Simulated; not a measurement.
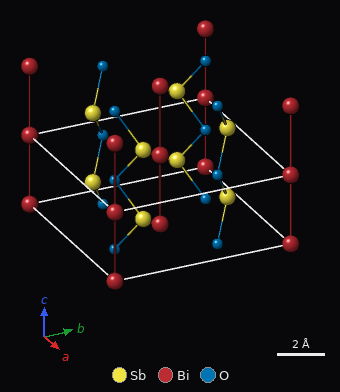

Solid BiSb₂O₂ (a generated structure, set up in P4/mbm) (coarse preliminary run), before the relaxation. A ball-and-stick model of the cell of the calculation, repeated 1 × 1 × 2 with one cell outlined, seen from a free direction.

Method: DFT PBE, scalar-relativistic, plane waves, PAW.

Input file:
```yaml
crystal:
  lattice:
    - [8.3766823354, 0.0, 0.0]
    - [0.0, 8.3766823354, 0.0]
    - [0.0, 0.0, 3.2888661164]
  atoms:
    - { symbol: Sb, position: [0.2283952643, 0.7283952643, 0.5] }
    - { symbol: Sb, position: [0.2716047357, 0.2283952643, 0.5] }
    - { symbol: Sb, position: [0.7716047357, 0.2716047357, 0.5] }
    - { symbol: Sb, position: [0.7283952643, 0.7716047357, 0.5] }
    - { symbol: Bi, position: [0.0, 0.0, 0.0] }
    - { symbol: Bi, position: [0.5, 0.5, 0.0] }
    - { symbol: O, position: [0.3375284062, 0.8375284062, 0.0] }
    - { symbol: O, position: [0.1624715938, 0.3375284062, 0.0] }
    - { symbol: O, position: [0.6624715938, 0.1624715938, 0.0] }
    - { symbol: O, position: [0.8375284062, 0.6624715938, 0.0] }
basis:
  ecutwfc: 420
kpoints:
  mp_grid: { grid: [2, 2, 6] }
hamiltonian:
  xc: pbe
scf:
  occupations: { method: gaussian, width: 0.1 }
  lower_state_search: "off"
output:
  forces: true
  stress: true
  eigenvalues: true
relax:
  adjacent_minimum: "off"
  f_tol: 0.04
  max_steps: 70
  cell: { stress_tol: 0.4 }
```

Run as
```bash
dft run input.yaml --threads 1 --pin off --max-ram 2560MiB --backend cpu --events-out ev --progress --plain --runs-dir out
```

**What does the optimiser find from here?**

The largest moves relative to the cell, 0.36 Å, are those of Sb1, Sb2, Sb3 and Sb4. Sb3 goes along [−1 −1 0]. By element the largest moves are Sb 0.36 Å, O 0.29 Å. Bi stays in place. The drawn cell changes as follows: a = b 8.377 → 9.006 Å (+7.5 %), c 3.289 → 3.120 Å (−5.1 %); the volume changes by +9.6 %. Some distances before and after: Bi5–Bi5 3.289 → 3.120 Å, Sb1–O7 2.092 → 2.044 Å. Bond angles that change, for instance: O10–Sb4–O10 103.7° → 99.5°, Sb4–O10–Sb4 103.7° → 99.5°. The space group stays P4/mbm (No. 127). Over 7 accepted moves (10 points after the start) the energy falls by 0.330 eV per cell of the calculation. Largest force component: 0.05 eV/Å at the start, 0.0054 eV/Å at the end. Pressure: 0.44 GPa at the start and 0.06 GPa at the end. The line search rejected the trial step at point 2 of the run, counted from 0. At 2 points the geometry stayed and the basis and grid were re-selected for the new cell (energy shift of 67.5 meV per cell of the calculation at most each time).

History of the run:

```
step  E − E(0), meV/atom  largest force component, eV/Å  pressure, GPa  volume, Å³/atom                      note
   0                0.00                         0.0497           0.44           23.078                          
   1              -12.68                         0.1870          -0.74           23.929                          
   2              -11.84                         0.1275           0.94           24.388                  rejected
   3              -20.78                         0.0620          -0.28           24.387                          
   4              -22.36                         0.0476           0.34           24.763                          
   5              -24.41                         0.0960          -0.49           24.868                          
   6              -25.00                         0.0177          -0.03           24.722                          
   7              -31.75                         0.0198           0.33           24.722  same geometry, new basis
   8              -32.14                         0.0076           0.14           25.082                          
   9              -32.01                         0.0056           0.05           25.301                          
  10              -33.00                         0.0054           0.06           25.301  same geometry, new basis
```

The structure at the end:

```xyz
10
Lattice="9.0057 0.0000 0.0000 0.0000 9.0057 0.0000 0.0000 0.0000 3.1197" Properties=species:S:1:pos:R:3 pbc="T T T"
Sb    2.3099    6.8128    1.5598
Sb    2.1929    2.3099    1.5598
Sb    6.6958    2.1929    1.5598
Sb    6.8128    6.6958    1.5598
Bi    0.0000    0.0000    0.0000
Bi    4.5029    4.5029    0.0000
O     3.2438    7.7467    0.0000
O     1.2591    3.2438    0.0000
O     5.7619    1.2591    0.0000
O     7.7467    5.7619    0.0000
```

The end point in the same view:

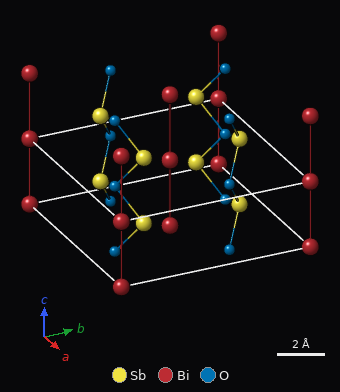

Limits of the set-up: the k-point mesh may be coarse for a cell with partly filled bands; without a dispersion correction the spacing of layers or molecules that only dispersion holds together is unreliable.

Timing: the PBE cell relaxation behind this (10 atoms in its input) took 6.1 min of wall time on one thread of Intel Xeon at 2.5 GHz (Skylake/Cascade Lake), with a peak memory of 0.62 GiB. The host was shared, and the program was a development build.
